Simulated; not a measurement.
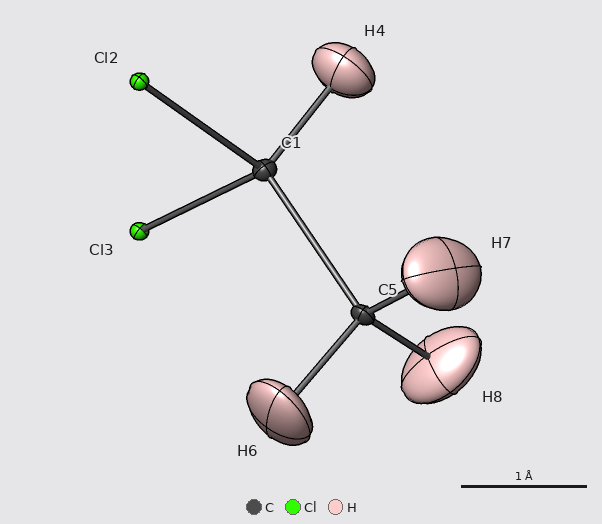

Displacement ellipsoids at the 50 % level, enlarged 1.5 times, from the internal vibrations of the free molecule (harmonic, no overall translation or rotation; no half-axis is drawn under 0.075 Å). Vibrations computed with RKS PBE0-D4/def2-TZVP. Temperature: 0 K (zero-point motion alone).

**Which atom has the largest mean-square displacement?**

H6, with U_eq = 0.0183 Å².

**Does H6 move more along its bond or across it?**

Across it: the root-mean-square amplitude is 0.073 Å along the bond and up to 0.178 Å across, since bending and torsion are softer than stretching.

List U_eq and the three principal root-mean-square amplitudes for each kind of atom.

| atom | U_eq (Å²) | rms amplitudes (Å) |
| --- | --- | --- |
| C1 | 0.0016 | 0.039, 0.040, 0.043 |
| Cl2, Cl3 | 0.00044 | 0.008, 0.020, 0.029 |
| H4 | 0.0114 | 0.082, 0.116, 0.118 |
| C5 | 0.0014 | 0.020, 0.044, 0.044 |
| H6 | 0.0183 | 0.073, 0.134, 0.178 |
| H7, H8 | 0.0174 | 0.082, 0.130, 0.169 |

The PBE0-D4/def2-TZVP vibrational analysis behind this (8 atoms in its input) took 26 s (wall time) on 4 threads of AMD EPYC 9B45. Command: `dft run in.yaml --threads 4 --pin off --events-out ev --progress --plain --max-ram 9574MiB`. The host was shared with other jobs. The program was a development build.
